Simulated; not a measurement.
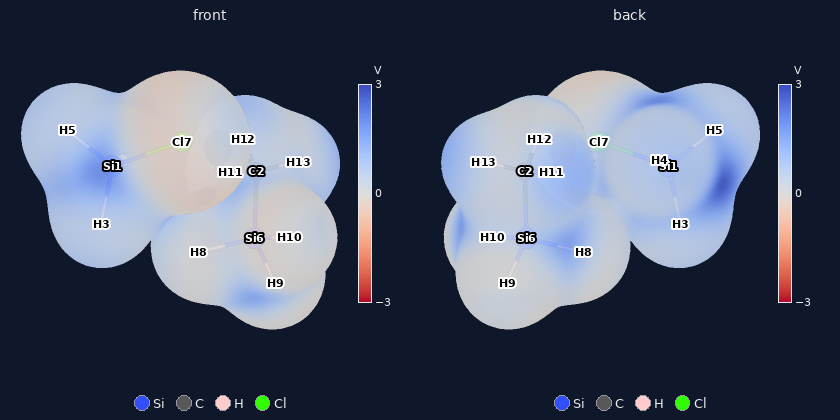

Figure. ClH3Si···CH6Si. The electrostatic potential painted on the density surface at 0.004 e/bohr³, seen from the front and from behind; red is negative and blue positive.

The product side of a reaction path; geometry: PBE0-D4/def2-TZVP.

Level of theory: RKS PBE0-D4/def2-TZVPP.

```csv
atom,x (Å),y (Å),z (Å)
Si,-0.1051,1.9097,1.6878
C,-0.2550,-0.5831,-1.7606
H,-0.1743,0.9868,2.8420
H,-1.1769,1.6115,0.7109
H,-0.1985,3.3168,2.1409
Si,0.2187,-1.7215,-0.3551
Cl,1.7117,1.6635,0.7558
H,-0.2240,-1.1621,0.9525
H,-0.4311,-3.0511,-0.5181
H,1.6905,-1.9235,-0.3000
H,-1.3351,-0.4224,-1.7833
H,0.2351,0.3866,-1.6527
H,0.0441,-1.0113,-2.7199
```

**Which sites attract a positive test charge, and which a negative one?**

A positive charge is drawn to the negative regions and a negative charge to the positive ones. The most negative region (about −0.3 V) lies over Cl7, the most positive (about +2.4 V) over Si1.

Timing: the PBE0-D4/def2-TZVPP run behind this (13 atoms in its input) took 1.8 s of wall time on 8 threads of Arm Neoverse V2. The command was `dft run in.yaml --threads 8 --pin off --events-out ev --progress --plain --max-ram 19148MiB`. The host was shared, and the program was a development build.
